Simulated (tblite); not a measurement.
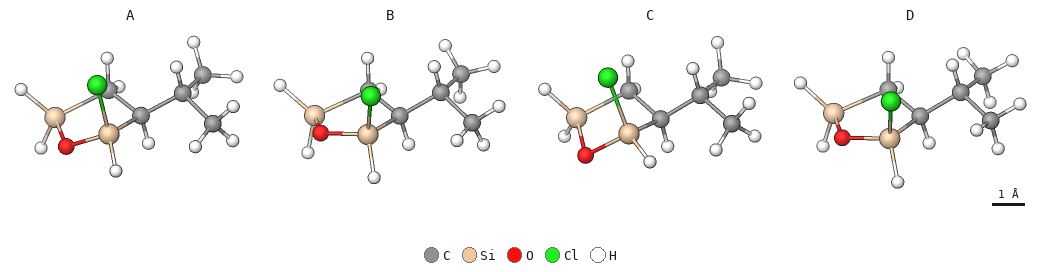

4 geometries from one relaxation of C₅H₁₃ClOSi₂, in shuffled order. A ball-and-stick model, seen from a free direction.

These are results of tblite, GFN2-xTB geometry optimisation, gas phase, not measurements. 

Question: Put them in the order of the run, from the start to the converged end.

Answer: C, A, B, D. They are steps 0, 17, 34, 105, at +128.7 kJ/mol, +25.8 kJ/mol, +4.83 kJ/mol relative to the last. After 105 geometry steps the energy has fallen by 128.7 kJ/mol. The Cl atom moves most after the best rigid fit: 1.29 Å. By element the largest moves are Cl 1.29 Å, H 0.94 Å, O 0.59 Å, Si 0.19 Å, C 0.14 Å. Near-neighbour distances that change, for instance: Cl–Si 3.271 → 4.112 Å, O–Si 1.725 → 1.630 Å, Cl–Si 2.095 → 2.003 Å, O–Si 1.715 → 1.646 Å. Bond angles that change, for instance: Si–O–Si 99.6° → 119.6°, H–C–H 117.4° → 106.5°, O–Si–H 114.2° → 105.8°. Among other motions, torsion angles change about C–C by about 40°, O–Si by about 40°, C–C by about 40°.

Run time: the GFN2-xTB geometry optimisation behind this (22 atoms in its input) took 2.2 s (wall time) on one thread of Arm Neoverse N1, with a peak memory of 0.18 GiB. The host was shared with other jobs.
